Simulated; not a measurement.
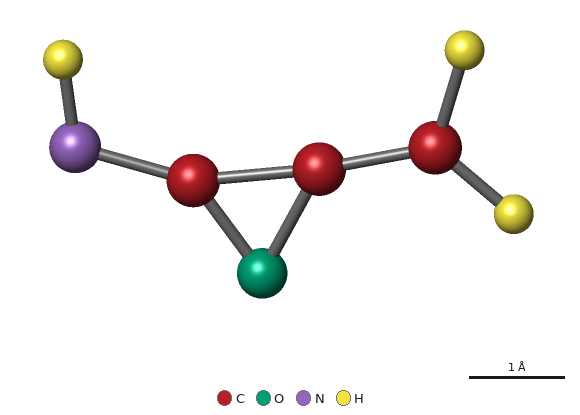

C3H3NO, before the relaxation. A ball-and-stick model, seen at a tilt.

The run was meant to prepare an end point of a later path (torsion) calculation, from a guessed geometry; whether the relaxed structure still is that end point isn't judged here.

Level of theory: RKS B3LYP-D4/def2-SVP.

Input file:
```yaml
crystal:
  periodic: [false, false, false]
  atoms:
    - { symbol: C, position_ang: [0.2516, 1.5237, 0.0158] }
    - { symbol: C, position_ang: [0.2217, 0.2493, 0.0264] }
    - { symbol: O, position_ang: [1.2155, -0.6621, 0.1793] }
    - { symbol: C, position_ang: [0.0666, -1.1025, 0.0098] }
    - { symbol: "N", position_ang: [-0.5558, -2.2337, -0.0692] }
    - { symbol: H, position_ang: [-0.7257, 2.123, -0.1435] }
    - { symbol: H, position_ang: [1.1433, 2.1411, 0.135] }
    - { symbol: H, position_ang: [-1.5252, -2.0959, -0.2094] }
basis:
  gaussian: { orbitals: def2-SVP }
hamiltonian:
  xc: b3lyp
  dispersion: d4
relax:
  f_tol: 0.015
  max_steps: 40
output:
  orbitals: {}
```

Command:
```bash
dft run input.yaml --threads 1 --pin off --max-ram 2048MiB --backend cpu --events-out ev --progress --plain --runs-dir out
```

Question: Predict the outcome.

Answer: Over 6 geometry steps the energy falls by 78.3 kJ/mol. The largest force component goes from 7.9 to 0.0053 eV/Å. The largest move after the best rigid fit is that of O3, 0.12 Å. Largest moves by element: O 0.12 Å, C 0.10 Å, H 0.07 Å, N 0.03 Å. Some distances before and after: O3–C4 1.242 → 1.385 Å, C1–H6 1.157 → 1.091 Å, C2–O3 1.357 → 1.412 Å, C2–C4 1.361 → 1.412 Å. Bond angles that change, for instance: C1–C2–C4 174.7° → 163.3°, C2–C4–N5 157.6° → 164.7°, C1–C2–O3 130.9° → 138.0°.

Step by step:

```
step  E − E(0), kJ/mol  largest force component, eV/Å
   0              0.00                         7.9085
   1            -61.08                         3.4113
   2            -73.59                         0.8446
   3            -76.87                         0.6177
   4            -77.92                         0.3830
   5            -78.30                         0.0445
   6            -78.30                         0.0053
```

Final geometry:

```xyz
8

C     0.2280    1.5780    0.0076
C     0.3165    0.2603    0.0355
O     1.3191   -0.7206    0.1959
C     0.0063   -1.1168    0.0045
N    -0.5745   -2.2159   -0.0693
H    -0.7421    2.0541   -0.1410
H     1.1176    2.1993    0.1317
H    -1.5789   -2.0956   -0.2207
```

After the run, drawn alike:

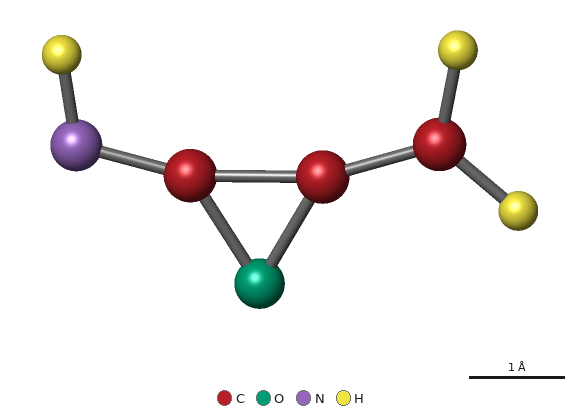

Timing: the B3LYP-D4/def2-SVP relaxation behind this (8 atoms in its input) took 20 s on one thread (processor not recorded). The program was a development build.
